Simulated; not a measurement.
# Run report: SbP, single-point calculation

- system: SbP (slab, 2 atoms in the cell)
- method: DFT, PBE, plane waves, PAW, no spin polarisation

The geometry comes from this level: r2SCAN. It belongs to a series of runs on one base structure; here: scf.occupations = methfessel_paxton 0.05. Figures and captions count atoms from 1; the log counts them from 0 in places.

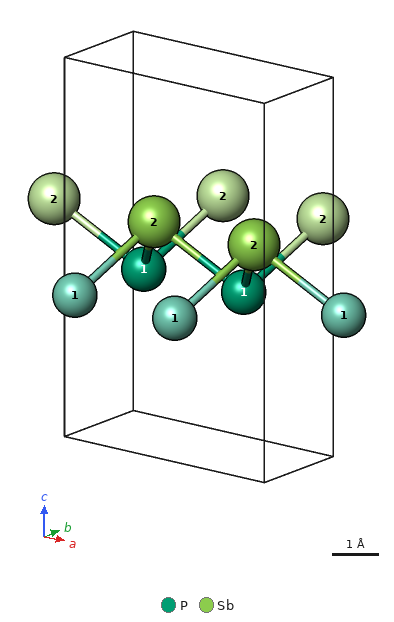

Fig. 1: The input geometry (ball-and-stick view of the 2 × 1 repeat of the cell, with the vacuum cut short, seen slightly off an axis; neighbours outside the cell are drawn fainter; atoms are numbered from 1 in the order of the input). An atom can appear more than once, as a periodic image. Near neighbours in the periodic cell (some may lie outside the picture): P has 3 Sb at 2.57 Å; Sb has 3 P at 2.57 Å.

## Input
```yaml
crystal:
  lattice:
    - [3.7146182211, 0.0, 0.0]
    - [-1.8573091106, 3.2169537449, 0.0]
    - [0.0, 0.0, 26.4897170738]
  atoms:
    - { symbol: P, position: [0.3333333333, 0.6666666667, 0.31956175] }
    - { symbol: Sb, position: [0.6666666667, 0.3333333333, 0.3729657876] }
  periodic: [true, true, false]
kpoints:
  mp_grid: { grid: [6, 6, 1] }
hamiltonian:
  xc: pbe
scf:
  occupations: { method: methfessel_paxton, width: 0.05 }
  n_extra_bands: 4
output:
  forces: true
  stress: true
  eigenvalues: true
```

Run on 4 threads of Arm Neoverse V1, 112 GiB of memory available, shared host.

Launched with:
```bash
dft run input.yaml --threads 4 --pin off --max-ram 4608MiB --backend cpu --events-out ev --progress --plain --runs-dir out
```

## What the program printed
```
scf.n_extra_bands = 4 over 10 filled bands (N_el = 20.0): the run solves 14 bands
Engine: dft, aarch64-unknown-linux-gnu
Pseudopotentials: kind: paw
Pseudopotential: P, paw, valence charge 5, recommended cutoff 420 eV (normal), P.paw
Pseudopotential: Sb, paw, valence charge 15, recommended cutoff 420 eV (normal), Sb.paw
Functional definition: PBE
  parameter kappa = 0.804
  parameter beta = 0.06672455060314922
  exchange = pbe_x(kappa = kappa, mu = beta*pi^2/3)
  correlation = pbe_c(beta = beta)
Crystal: 2 atoms, lattice volume = 316.546 Å³
Basis set: ecut = 420 eV, 6197 PW (Γ), exchange–correlation on 50×50×360 points (8 copies of the dense FFT grid, shifted against one another)
Bands: 14, of which v1, the nominal top of the filled ones, is band 10 counted from 1 (9 counted from 0)
Symmetry: 6 space group operations
Space group: P3m1 (ITA 156), of the structure as read, at distance tolerance 6.8e-5 Å
k-points: 7 of 36 (time reversal used)
Non-local potential: P, projectors of the file, l = 0: 2, l = 1: 2, l = 2: 2
Non-local potential: Sb, projectors of the file, l = 0: 2, l = 1: 2, l = 2: 2, l = 3: 2
PAW form: soft (Blöchl's): semilocal exchange-correlation on the pseudo side does not see the compensation charge
PAW one-centre angular grid: P, 110 points (default); XC on 64 Gauss nodes
PAW one-centre angular grid: Sb, 590 points (default); XC on 64 Gauss nodes
Initial density: superposition of atomic densities (neutral atoms: chi_scale 0, normalization atom), corrected by the library's trained network
Initial wavefunctions: pseudopotential atomic-orbital guess
Functional: x = pbe(κ = 0.804, μ = 0.2195149727645171), c = pbe(β = 0.06672455060314922)
SCF iter   1: F=—  HF=-7239.875189 eV  |F-HF|=—  |Δ(HF+E_count)|=         —  Δρ=1.27e-3  dr2=2.38e-2  ethr=1.77e-3  ⟨swp⟩=12.0  Hψ=980  notcnv=0
preconditioner: auto → none  [insulator: Δε(μ)=1.769 eV  Ē_g=8.780 eV  σ=0.050 eV  W_gap=1.00  n_scr=14 (ndim 8)  ℏωp=6.6 eV  f_vac=0.776  D(μ)=-0.00/eV (n_scr^D=0)  ε∞_Penn≈1.6]
SCF iter   2: F=—  HF=-7239.891653 eV  |F-HF|=—  |Δ(HF+E_count)|=   1.65e-2  S|Δr|=    0.00e0  Δρ=2.17e-3  dr2=1.57e-1  ethr=1.19e-4  ⟨swp⟩=5.3  Hψ=319  notcnv=0
SCF iter   3: F=—  HF=-7239.873124 eV  |F-HF|=—  |Δ(HF+E_count)|=   1.85e-2  S|Δr|=    0.00e0  Δρ=4.76e-4  dr2=3.36e-3  ethr=1.19e-4  ⟨swp⟩=4.4  Hψ=210  notcnv=0
SCF iter   4: F=—  HF=-7239.873261 eV  |F-HF|=—  |Δ(HF+E_count)|=   1.38e-4  S|Δr|=    0.00e0  Δρ=1.49e-4  dr2=6.47e-5  ethr=1.68e-5  ⟨swp⟩=3.6  Hψ=192  notcnv=0
SCF iter   5: F=—  HF=-7239.873326 eV  |F-HF|=—  |Δ(HF+E_count)|=   6.44e-5  S|Δr|=    0.00e0  Δρ=6.21e-5  dr2=9.28e-6  ethr=3.24e-7  ⟨swp⟩=3.3  Hψ=208  notcnv=0
SCF iter   6: F=—  HF=-7239.873339 eV  |F-HF|=—  |Δ(HF+E_count)|=   1.35e-5  S|Δr|=    0.00e0  Δρ=1.61e-5  dr2=1.66e-6  ethr=4.64e-8  ⟨swp⟩=3.1  Hψ=188  notcnv=0
SCF iter   7: F=-7239.873340 eV  HF=-7239.873340 eV  |F-HF|=3.63e-8  |Δ(HF+E_count)|=   8.79e-7  S|Δr|=    0.00e0  Δρ=5.91e-6  dr2=9.33e-8  ethr=5.00e-10  ⟨swp⟩=11.0  Hψ=727  notcnv=0
SCF 1 converged in 7 iterations: F = -7239.873340 eV  dr2 = 9.33e-8
  greatest PAW one-centre occupation: 0.996 electrons in one spin orbital (limit 2), on the Sb atom at site 1 (counted from 0), in its partial waves of l = 2
```

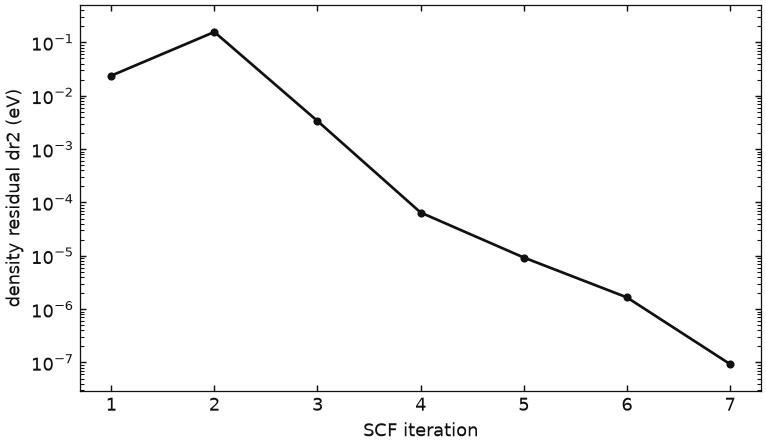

Fig. 2: Convergence of the self-consistent field: density residual dr2 against the SCF iteration. The residual comes down, with one marked jump up, by a factor of about 7, at step 2.

```
SCF converged after 7 iterations
Stability not checked: this state was not tested for a lower state beside it, because cold or Methfessel-Paxton smearing, or corrected tetrahedra, fill the levels in a way that the test cannot read (fill_not_monotonic; see scf.lower_state_search)
Free energy (F): -7239.873340 eV
Harris-Foulkes:  -7239.873340 eV  (|F-HF|=3.63e-8)
Internal energy: -7239.873340 eV  (E = F + TS)
E sigma→0 (E₀):  -7239.873340 eV
Fermi energy:    -4.750627 eV
Step filling:    the computed levels leave a gap of 1.7820 eV = 35.6 smearing widths at the electron count; against every level under it full and every level over it empty, smearing changes F+E_penalty+E_count by +3.27e-138 meV and its σ→0 estimate by -5.17e-136 meV
--- Per-component energies (eV) ---
  E_band       = -440.713214
  E_kinetic    = 275.294921
  E_local      = -18950.621721  (includes V_loc(G=0)·N_el)
  E_nonlocal   = 396.927668
  E_hartree    = 9247.848787
  E_xc         = -198.606198
  E_vxc        = -155.154941  (∫ρ·V_xc dr)
  E_paw        = -5145.226245  (= ΣΔE_a)
  E_vpaw       = -502.861376  (= ΣTr[D̂ρ^β])
  E_aug_tail   = 0.000002  (compensation charges beyond the density's cutoff)
  E_ewald      = 7134.509447
  E_smearing   = 0.000000  (= −TS)
  E_closure    = 0.000000  (closes the sum)
  Σ components = -7239.873340   (vs F -7239.873340, Δ=0.00e0)
--- Forces (eV/Å), atoms counted from 1 ---
  atom   1  P      0.00000000     0.00000000    -0.26511504
  atom   2  Sb    -0.00000000    -0.00000000     0.26520998
  max |Σ_I F_I| component: 9.49e-5 eV/Å
--- 2D stress c σ (N/m, compression-positive) ---
        0.616163      -0.000000       0.000000
       -0.000000       0.616163       0.000000
        0.000000       0.000000       0.000000
  P = ½ c Tr σ = 0.6162 N/m
--- Band table (eV; the first three rows and the last of 7) ---
  k-point 0: bands = ["-33.9176", "-33.9176", "-33.8296", "-33.8296", "-33.8110", "-17.9548", "-11.7043", "-5.9123", "-5.6409", "-5.6409", "-3.2389", "-1.8931", "-1.8931", "-0.8624"]
  k-point 1: bands = ["-33.9184", "-33.9108", "-33.8330", "-33.8304", "-33.8071", "-17.5961", "-11.6388", "-7.5938", "-6.2233", "-5.7720", "-3.1034", "-1.4357 (-1.4357°)", "-1.3201", "-0.3925"]
  k-point 2: bands = ["-33.9206", "-33.8972", "-33.8395", "-33.8318", "-33.7989", "-16.5786", "-12.3279", "-8.8863", "-7.0283", "-6.0285", "-3.8588", "-1.7762", "-0.9677", "0.5053"]
  k-point 6: bands = ["-33.9078", "-33.9007", "-33.8389", "-33.8380", "-33.7940", "-14.8051", "-13.9795", "-9.7025", "-7.3844", "-7.0307", "-3.6062", "-1.4177", "-0.5521", "2.1270"]
  ° read free of the cell's end (the report's vacuum.weakly_bound_levels)
```

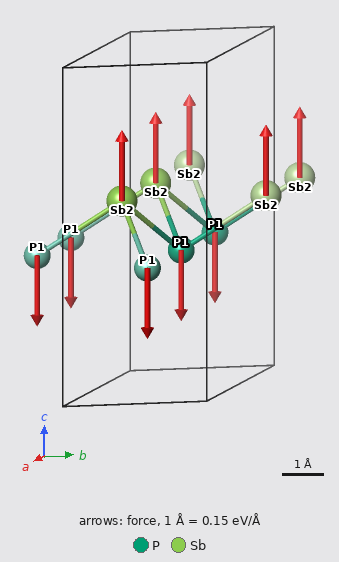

Fig. 3: Forces on the atoms as red arrows (ball-and-stick view of the 2 × 1 repeat of the cell, with the vacuum cut short, seen slightly off an axis; neighbours outside the cell are drawn fainter; atoms are numbered from 1 in the order of the input). The largest act on Sb2 (0.27 eV/Å); P1 (0.27 eV/Å). The geometry is not a stationary point of this energy.

## Results in brief

| quantity | value |
| --- | --- |
| outcome | converged |
| electrons treated | 20 |
| free energy | −7239.8733 eV |
| Fermi energy | −4.751 eV |
| gap on the k-point mesh | 1.78 eV |
| largest force (length of the vector) | 0.265 eV/Å |
| wall time | 1.9 s (CPU time 6 s) |
| peak memory | 0.42 GiB |

## Remarks

Settings chosen away from the usual ones: scf.occupations = methfessel_paxton 0.05.
